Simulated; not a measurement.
# Electron scattering at the Σ11 (113) boundary in fcc Ir with Bi (substitutional), part 2 of 2

Aim: the relaxed structure and the specific resistance of the Σ11 (113) boundary in fcc Ir with Bi (substitutional).

unnamed code; plane-wave DFT, PBE, PAW files; relaxation of a bicrystal slab with its lowest layers held; PAW set soft_1 (the session's first sound run).

So far. Step 2 (Relaxing the bicrystal): The largest force component on a free atom ends at 0.0086 eV/Å, under the tolerance of 0.03, after 13 steps.

## 3. Transmission across the boundary

This step: plane-wave DFT, PBE, PAW files; ballistic transport by layer matching (Landauer), zero bias; boundary relaxed in a short slab, bulk layers laid on; PAW set soft_1.

System of this step: Σ11 (113) boundary in fcc Ir with Bi (substitutional). The cell holds 38 atoms: 37 Ir and 1 Bi. Its edges and angles: a = 2.715 Å, b = 4.702 Å, c = 52.190 Å, α = 90.0°, β = 90.0°, γ = 73.2°. It derives from Ir. Regions: lower grain, 15 atoms (15 Ir); boundary, 11 atoms (10 Ir and 1 Bi); upper grain, 12 atoms (12 Ir). Vacuum lies along c.

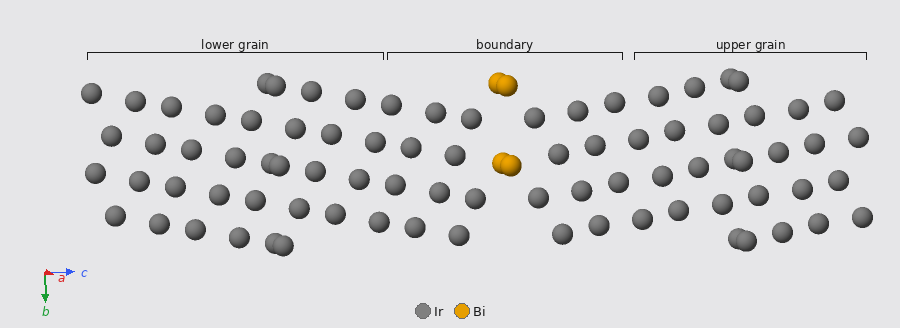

The cell of this step (iridium grey, bismuth orange). 1×2×1 cells are drawn. Some periodic images of atoms are drawn too.

input.yaml reads:

```yaml
crystal:
  lattice:
    - [2.7148657757, 0.0, 0.0]
    - [1.3574328878, 4.5020955671, 0.0]
    - [0.0, 0.0, 52.1900131235]
  atoms:
    - { symbol: Ir, position: [5.4545454543, -10.9090909089, 0.0766430158] }
    - { symbol: Ir, position: [5.1818181816, -10.3636363634, 0.0988239387] }
    - { symbol: Ir, position: [4.9090909089, -9.818181818, 0.1210048616] }
    - { symbol: Ir, position: [4.6363636361, -9.2727272725, 0.1431857844] }
    - { symbol: Ir, position: [4.3636363634, -8.7272727271, 0.1653667073] }
    - { symbol: Ir, position: [4.0909090907, -8.1818181816, 0.1875476302] }
    - { symbol: Ir, position: [3.818181818, -7.6363636362, 0.2097285531] }
    - { symbol: Ir, position: [3.5454545453, -7.0909090908, 0.231909476] }
    - { symbol: Ir, position: [3.2727272726, -6.5454545453, 0.2540903989] }
    - { symbol: Ir, position: [2.9999999999, -5.9999999999, 0.2762713217] }
    - { symbol: Ir, position: [2.7272727272, -5.4545454544, 0.2984522446] }
    - { symbol: Ir, position: [2.4545454544, -4.909090909, 0.3206331675] }
    - { symbol: Ir, position: [2.1818181817, -4.3636363635, 0.3428140904] }
    - { symbol: Ir, position: [1.909090909, -3.8181818181, 0.3649950133] }
    - { symbol: Ir, position: [1.6363636363, -3.2727272726, 0.3871759362] }
    - { symbol: Ir, position: [0.3636363636, 0.2727272728, 0.409356859] }
    - { symbol: Ir, position: [0.0921425132, 0.8157149736, 0.4313225384] }
    - { symbol: Ir, position: [0.8205749751, 0.3588500499, 0.454219524] }
    - { symbol: Ir, position: [0.5476620978, 0.9046758044, 0.4757832347] }
    - { symbol: Ir, position: [0.272369798, 0.455260404, 0.4981248738] }
    - { symbol: Bi, position: [-0.0115093962, 0.0230187924, 0.5332103957] }
    - { symbol: Ir, position: [0.2745382807, 0.4509234387, 0.5682427581] }
    - { symbol: Ir, position: [0.5503815942, 0.8992368117, 0.5906519853] }
    - { symbol: Ir, position: [0.8231995051, 0.3536009898, 0.6118819865] }
    - { symbol: Ir, position: [0.0957987279, 0.8084025442, 0.6355212904] }
    - { symbol: Ir, position: [0.3674856958, 0.2650286083, 0.6571859096] }
    - { symbol: Ir, position: [1.6402129686, -3.2804259371, 0.6793668325] }
    - { symbol: Ir, position: [1.9129402413, -3.8258804826, 0.7015477554] }
    - { symbol: Ir, position: [2.185667514, -4.371335028, 0.7237286783] }
    - { symbol: Ir, position: [2.4583947867, -4.9167895735, 0.7459096011] }
    - { symbol: Ir, position: [2.7311220594, -5.4622441189, 0.768090524] }
    - { symbol: Ir, position: [3.0038493321, -6.0076986644, 0.7902714469] }
    - { symbol: Ir, position: [3.2765766048, -6.5531532098, 0.8124523698] }
    - { symbol: Ir, position: [3.5493038775, -7.0986077553, 0.8346332927] }
    - { symbol: Ir, position: [3.8220311503, -7.6440623007, 0.8568142156] }
    - { symbol: Ir, position: [4.094758423, -8.1895168461, 0.8789951384] }
    - { symbol: Ir, position: [4.3674856957, -8.7349713916, 0.9011760613] }
    - { symbol: Ir, position: [4.6402129684, -9.280425937, 0.9233569842] }
kpoints:
  mp_grid: { grid: [10, 10, 1] }
hamiltonian:
  xc: pbe
  pseudopotentials: { kind: paw, paw: { folder: soft_1 } }
scf:
  occupations: { method: fermi_dirac, width: 0.1 }
output:
  transmission:
    leads: [[8, 9], [30, 31]]
    kmesh: [24, 24]
    e_range: [-0.1, 0.1]
    de: 0.05
  write_potential: true
  write_density: true
  volumetric_format: npy
  elf: true
```

The run is started by

```sh
dft run input.yaml --threads 4 --pin off --max-ram 15360MiB --backend cpu --events-out ev --progress --plain --runs-dir out
```

Numbers of over 12 decimals in the logs are rounded to 6 here.

The program printed:

```text
[...]
Crystal: 38 atoms, lattice volume = 637.897 Å³
Basis set: ecut = 420 eV, 12525 PW (Γ)
Bands: 387, of which v1, the nominal top of the filled ones, is band 322 counted from 1 (321 counted from 0)
Symmetry: 2 space group operations
[...]
k-points: 31 of 100 (time reversal used)
[...]
SCF iter  12: F=-454055.312025 eV  HF=-454055.312025 eV  |F-HF|=8.44e-9  |Δ(HF+E_count)|=   2.11e-8  Δρ=1.51e-6  dr2=1.95e-8  ethr=1.55e-11  ⟨swp⟩=12.5  Hψ=36461  notcnv=0
SCF 1 converged in 12 iterations: F = -454055.312025 eV  dr2 = 1.95e-8
[...]
transmission: 1115 of 11147 steps passed
transmission: 2230 of 11147 steps passed
[...]
transmission: 11147 of 11147 steps passed
WARN: The output density's exchange-correlation potential varies sharply where the density is thin. Do not read a vacuum level from v_tot or v_xc, or from such a field of the output density. On a cell that repeats whose density bears no net charge and no dipole along the vacuum's axis use v_es (v_loc + v_h of the components); under efield.dipole_correction with no amplitude use v_es + v_field, which holds any externa [...]
SCF converged after 12 iterations
Free energy (F): -454055.312025 eV
[...]
Internal energy: -454054.057900 eV  (E = F + TS)
E sigma→0 (E₀):  -454054.684963 eV
Entropy (-TS):   -1.254126 eV (-33.003 meV/atom)
Fermi energy:    21.002013 eV
[...]
--- Band table (eV; the first three rows and the last of 31) ---
  k-point 0: bands = [... 318 lower, 20.1107, 20.1645, 20.2305, 20.4012, 20.4825, 20.5874, 20.6706, 20.7536, ... 61 higher]
  k-point 1: bands = [... 318 lower, 20.1388, 20.2129, 20.2792, 20.4487, 20.4667, 20.5117, 20.6117, 20.6682, ... 61 higher]
  k-point 2: bands = [... 318 lower, 20.2573, 20.2933, 20.3144, 20.3748, 20.5173, 20.5290, 20.5869, 20.6070, ... 61 higher]
  k-point 30: bands = [... 318 lower, 21.8239, 21.8524, 21.8595, 21.8848, 21.8909, 21.9084, 21.9381, 21.9906, ... 61 higher]
--- Transmission ---
  basis      : 107 plane waves across, 71 finite elements along
  points     : 157, standing for a mesh of 24 x 24
  energies   : 5 from -0.100000 to 0.100000 eV about the Fermi level, 0.050000 eV apart; the leads are filled to 0.000000 eV, and channels, transmission and decay are at 0.000000 eV
  crystal 0  : Ir2, at the sites [8, 9], period 2.3152 Å, over 18.52 Å; its Hamiltonian steps by up to 17.3 meV
    offset         : up to 0.0000 Å between an atom of the period and one for which it stands
    channels       : 3.322917e0 a spin
    conductance    : none, the energies end too early or step too widely for 300 K: set another output.transmission.e_range or a lower de, or, where they end at an eighth of basis.ecutwfc, a higher one
[...]
channels       : 3.315972e0 a spin
[...]
junction   : crystal 0 to crystal 1, 12.68 to 39.51 Å
    transmission   : 1.038818e0 a spin
[...]
```

The job ended after 9.8 min (4 threads of Intel Xeon Platinum 8488C (Sapphire Rapids), shared host; peak memory 9.9 GiB).

In the SCF lines HF is the Harris–Foulkes energy and dr2 the Hartree energy of the density residual, in eV; the loop may stop once dr2 is under the threshold and the program's other checks hold. Hψ counts applications of the Hamiltonian.

Numbers from this step:

```
free energy                                    : -454055.3120 eV
energy at zero smearing                        : -454054.6850 eV
Fermi energy                                   : 21.00 eV
cell area                                      : 12.22 Å²
transmission per spin nearest the Fermi level  : 1.039
open channels per spin nearest the Fermi level : 3.323
open channels per spin, upper lead             : 3.316
step of the lead's potential                   : 17.3 meV
step of the upper lead's potential             : 21.6 meV
```

Per spin. Table of transmission, zone mean by energy, zero at the Fermi level:

```
energy (eV)  transmission, zone mean
    -0.1000                    0.974
    -0.0500                     1.01
     0.0000                     1.04
     0.0500                     1.06
     0.1000                     1.05
```

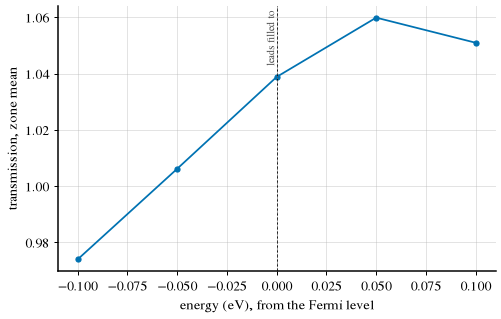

Transmission, zone mean against energy.

Per spin. The open channels, zone mean by energy, zero at the Fermi level:

```
energy (eV)  lead  upper lead
    -0.1000  3.15        3.16
    -0.0500  3.26        3.25
     0.0000  3.32        3.32
     0.0500  3.34        3.35
     0.1000  3.34        3.34
```

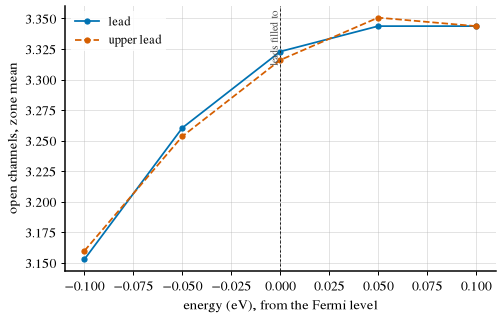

Open channels, zone mean, plotted against energy.

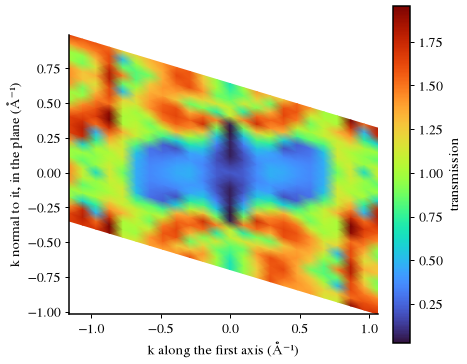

Transmission over k1 and k2. At 0.0000 eV from the Fermi level.

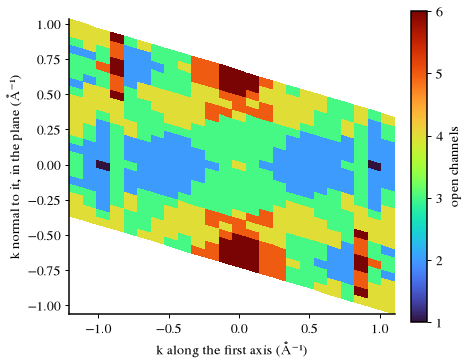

Open channels over k1 and k2. At 0.0000 eV from the Fermi level.

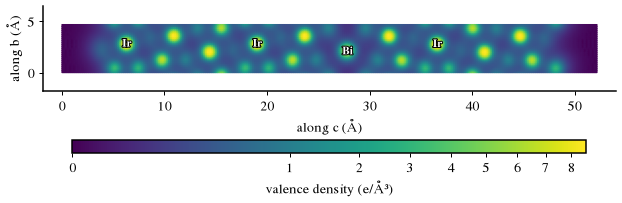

Valence density in the cb plane at fractional x = 0.913, with atoms of Ir and Bi within 0.2 Å of it. It is the smooth field of the valence electrons, not physical close to the nuclei. The map starts off the cell's origin, so that atoms lie inside it. The colour scale is stretched toward low values.

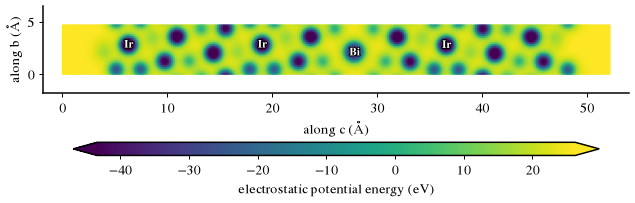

Electrostatic potential energy in the cb plane at fractional x = 0.913, with atoms of Ir and Bi within 0.2 Å of it. With pseudopotentials it is smooth inside the atoms' cores, unlike the true potential. The map starts off the cell's origin, so that atoms lie inside it.

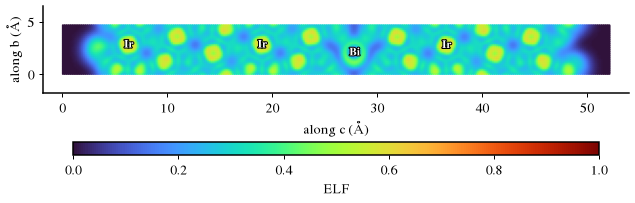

ELF in the cb plane at fractional x = 0.913, with atoms of Ir and Bi within 0.2 Å of it. It is the smooth field of the valence electrons, not physical close to the nuclei. The map starts off the cell's origin, so that atoms lie inside it.

Over the solved energies the transmission per spin lies between 0.974 and 1.06, out of 3.28 channels of the lead on average (up to 3.34).

## 4. Specific resistance

This step: plane-wave DFT, PBE, PAW files; ballistic transport by layer matching (Landauer), zero bias; specific resistance of the boundary; PAW set soft_1.

Numbers from this step:

```yaml
area_resistance: 1.057 fΩ m²
t_over_the_leads_mean_channel_count: 0.3123
```

Averaged over the energies near the Fermi level, 31.2 % of the channels pass, which makes 1.06 fΩ m².

By hand, with T and the leads' channels N averaged over the energies near the Fermi level: RA = A (h/2e²)(1/T − ½[1/N₁ + 1/N₂]) = 12.22×10⁻²⁰ m² × 12 906 Ω × (1/1.026 − ½[1/3.285 + 1/3.285]) = 1.06 fΩ m².

## 5. Summary of results

```
specific resistance of the boundary : 1.06 fΩ m²
share of channels that pass         : 0.312
```

What this shows: The boundary has a specific resistance of 1.1 fΩ m². The boundary reflects 69 % of the channels; 1.1 fΩ m² is 11×10⁻¹² Ω·cm². One Bi in 12.2 Å² of boundary is a high coverage. Each plane of this narrow cell holds one atom, so the solute fills a whole plane. One starting structure was relaxed; another shift or atom count at the boundary may lie lower. Spin-orbit coupling is left out, which matters for Bi and Ir.

[Logs are printed without paths, hosts, clocks, repeated set-up lines and the standing remarks that a program may print on its own settings, such as how far it seeks lower states.]

[Hosts, paths, dates, database ids (printed as entryN), source tags and the programs' standing remarks are cut or masked in the printed files.]
